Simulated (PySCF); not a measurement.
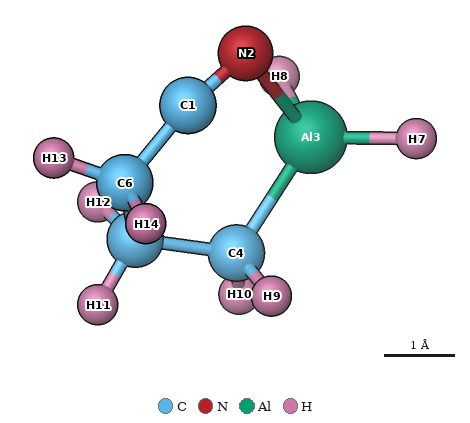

The structure as given in the input (ball-and-stick view, seen at a tilt; atoms are numbered from 1 in the order of the input). Sticks mark near contacts. Bond lengths as drawn: Al–C 2.02 Å, Al–H 1.60 Å, Al–N 2.23 Å, C–C 1.45 to 1.55 Å, C–H 1.10 to 1.11 Å and C–N 1.16 Å.

**C4H8AlN: one change and its effect**

System: C4H8AlN, SMILES C1#[N+][AlH2-][CH2]CC1.
Method of the first run: GIAO PBE0/STO-3G NMR shielding, non-relativistic, gas phase (PySCF 2.14.0).

The geometry comes from this level: PBE0-D3(BJ)/def2-SVP. Text and figures count atoms from 1; the logs count them from 0 in places.

### Input file, the first run
```
{"job": {"kind": "nmr", "xc": "PBE0", "basis": "STO-3G", "pop": true}, "charge": 0, "multiplicity": 1}
C     -0.481221     0.689155     2.107030
N     -1.102803     0.005698     2.810970
Al    -1.705580    -1.524600     1.304785
C     -0.971637    -0.539250    -0.297353
C      0.340752     0.214625    -0.088947
C      0.222575     1.308509     1.003269
H     -3.291290    -1.528650     1.479615
H     -0.819187    -2.743285     1.837221
H     -1.737777     0.153377    -0.693982
H     -0.822689    -1.292210    -1.092365
H      0.699826     0.723387    -1.000307
H      1.139889    -0.481734     0.215934
H      1.199924     1.691410     1.333738
H     -0.378675     2.163160     0.652701
```

The first line tells a small driver script what to run in PySCF; the rest is the geometry in Å.

Command:
```bash
OMP_NUM_THREADS=1 python <driver script> task.json out
```

Hardware: 1 CPU thread, shared host.

### Output (the first run)
```
coarse grid: 11992 points
cycle   1  E = -448.4523074052  dE =  4.817e-01  |g| = 5.974e-01  |ddm| = 4.674e+00
cycle   2  E = -448.1460092183  dE =  3.063e-01  |g| = 1.236e+00  |ddm| = 1.859e+00
cycle   3  E = -448.5570559650  dE = -4.110e-01  |g| = 1.361e-01  |ddm| = 1.278e+00
cycle   4  E = -448.5623585962  dE = -5.303e-03  |g| = 2.242e-02  |ddm| = 1.908e-01
cycle   5  E = -448.5625100543  dE = -1.515e-04  |g| = 4.273e-03  |ddm| = 3.563e-02
cycle   6  E = -448.5625166706  dE = -6.616e-06  |g| = 5.970e-04  |ddm| = 7.386e-03
final grid: 110696 points
cycle   7  E = -448.5359122205  dE = -5.630e-06  |g| = 2.746e-03  |ddm| = 1.124e-02
cycle   8  E = -448.5359128579  dE = -6.374e-07  |g| = 2.401e-03  |ddm| = 7.139e-03
cycle   9  E = -448.5359147084  dE = -1.851e-06  |g| = 1.407e-04  |ddm| = 3.384e-03
cycle  10  E = -448.5359147130  dE = -4.556e-09  |g| = 9.871e-05  |ddm| = 2.665e-04
cycle  11  E = -448.5359147153  dE = -2.249e-09  |g| = 2.901e-05  |ddm| = 1.131e-04
cycle  12  E = -448.5359147155  dE = -2.242e-10  |g| = 6.108e-06  |ddm| = 3.575e-05
converged SCF energy = -448.5359147155

GIAO shielding tensors (ppm)
atom      isotropic    diamagn.    paramagn.     s11        s22        s33       span
  0 C      128.238     267.198    -138.960     30.853     58.212    295.649    264.796
  1 N       98.237     325.114    -226.878    -33.287      8.675    319.322    352.610
  2 Al     379.789     783.360    -403.571    330.520    359.469    449.380    118.861
  3 C      222.609     247.509     -24.900    210.883    218.372    238.571     27.689
  4 C      200.563     246.587     -46.024    178.652    208.790    214.246     35.594
  5 C      206.201     244.830     -38.629    183.982    214.454    220.166     36.184
  6 H       30.312      30.945      -0.633     27.450     28.717     34.770      7.320
  7 H       30.331      32.357      -2.025     27.701     28.678     34.616      6.914
  8 H       32.528      33.078      -0.550     27.921     29.462     40.201     12.280
  9 H       32.665      32.369       0.296     27.266     29.056     41.672     14.406
 10 H       30.961      32.241      -1.280     24.838     28.147     39.897     15.060
 11 H       30.953      33.738      -2.785     26.529     28.261     38.070     11.540
 12 H       30.628      28.969       1.659     25.240     27.303     39.341     14.101
 13 H       30.477      29.731       0.747     25.923     27.322     38.187     12.264
```

The input of the second run differs as follows (lines with − go, lines with + come):
```diff
-"basis": "STO-3G"
+"basis": "6-311+G(2d,p)"
```

How does the second run compare with the first run?

The total energy of the second run is 3486.0 kcal/mol lower, which measures the change of settings and not a stability. The HOMO goes from −4.78 to −7.25 eV. The LUMO goes from 1.84 to −1.10 eV. The dipole moment goes from 3.85 to 5.30 D. Of all shieldings, the largest change is that of N2, by −104.3 ppm. Diffuse functions give room to the loosely bound empty orbitals, which lowers the LUMO. The SCF takes 14 iterations against 12. The basis functions go from 42 to 218.

### Output (the second run)
```
coarse grid: 11992 points
cycle   1  E = -454.0308695825  dE =  4.717e-01  |g| = 5.025e-01  |ddm| = 3.366e+00
cycle   2  E = -453.9080898401  dE =  1.228e-01  |g| = 9.139e-01  |ddm| = 1.579e+00
cycle   3  E = -454.0894034443  dE = -1.813e-01  |g| = 1.803e-01  |ddm| = 8.613e-01
cycle   4  E = -454.0958486264  dE = -6.445e-03  |g| = 5.900e-02  |ddm| = 2.160e-01
cycle   5  E = -454.0966833056  dE = -8.347e-04  |g| = 7.578e-03  |ddm| = 6.700e-02
cycle   6  E = -454.0966951370  dE = -1.183e-05  |g| = 2.301e-03  |ddm| = 1.126e-02
cycle   7  E = -454.0966963682  dE = -1.231e-06  |g| = 4.842e-04  |ddm| = 2.222e-03
final grid: 110696 points
cycle   8  E = -454.0911218691  dE = -3.944e-05  |g| = 6.207e-03  |ddm| = 7.161e-02
cycle   9  E = -454.0911175068  dE =  4.362e-06  |g| = 7.428e-03  |ddm| = 1.529e-02
cycle  10  E = -454.0911316243  dE = -1.412e-05  |g| = 7.540e-04  |ddm| = 8.008e-03
cycle  11  E = -454.0911317153  dE = -9.109e-08  |g| = 4.429e-04  |ddm| = 1.076e-03
cycle  12  E = -454.0911317520  dE = -3.666e-08  |g| = 1.405e-04  |ddm| = 3.530e-04
cycle  13  E = -454.0911317564  dE = -4.394e-09  |g| = 2.854e-05  |ddm| = 1.320e-04
cycle  14  E = -454.0911317566  dE = -1.925e-10  |g| = 4.492e-06  |ddm| = 5.163e-05
converged SCF energy = -454.0911317566

GIAO shielding tensors (ppm)
atom      isotropic    diamagn.    paramagn.     s11        s22        s33       span
  0 C       41.683     267.196    -225.512    -91.744    -62.607    279.401    371.145
  1 N       -6.063     327.350    -333.413   -175.393   -131.658    288.863    464.256
  2 Al     374.499     794.205    -419.706    348.108    382.356    393.033     44.924
  3 C      176.385     246.897     -70.512    164.494    175.169    189.493     24.998
  4 C      155.556     242.675     -87.118    134.171    166.168    166.330     32.159
  5 C      164.139     239.224     -75.085    139.705    174.727    177.987     38.282
  6 H       26.579      28.548      -1.969     23.891     24.468     31.377      7.486
  7 H       26.607      28.784      -2.177     23.952     24.730     31.140      7.188
  8 H       31.277      32.473      -1.196     27.440     29.226     37.165      9.725
  9 H       31.232      31.421      -0.189     27.045     29.081     37.570     10.525
 10 H       28.996      30.054      -1.059     23.611     27.590     35.785     12.174
 11 H       29.257      31.491      -2.234     25.089     27.924     34.759      9.670
 12 H       29.121      28.100       1.021     24.531     26.729     36.104     11.573
 13 H       29.206      28.565       0.642     25.035     27.107     35.477     10.442
```

### The two runs side by side

| quantity | the first run | the second run |
| --- | --- | --- |
| outcome | converged | converged |
| total energy (hartree) | −448.535915 | −454.091132 |
| HOMO (eV) | −4.78 | −7.25 |
| LUMO (eV) | 1.84 | −1.10 |
| dipole moment (D) | 3.85 | 5.30 |
| shielding of C1 (ppm) | 128.2 | 41.7 |
| shielding of N2 (ppm) | 98.2 | −6.1 |
| shielding of Al3 (ppm) | 379.8 | 374.5 |
| shielding of C4 (ppm) | 222.6 | 176.4 |
| shielding of C5 (ppm) | 200.6 | 155.6 |
| shielding of C6 (ppm) | 206.2 | 164.1 |
| shielding of H7 (ppm) | 30.3 | 26.6 |
| SCF iterations | 12 | 14 |
| basis functions | 42 | 218 |
| wall time (shared host) | 4 s | 30 s |

Hardware for the timed runs behind this: one thread of Arm Neoverse V1. The machines were shared with other jobs.
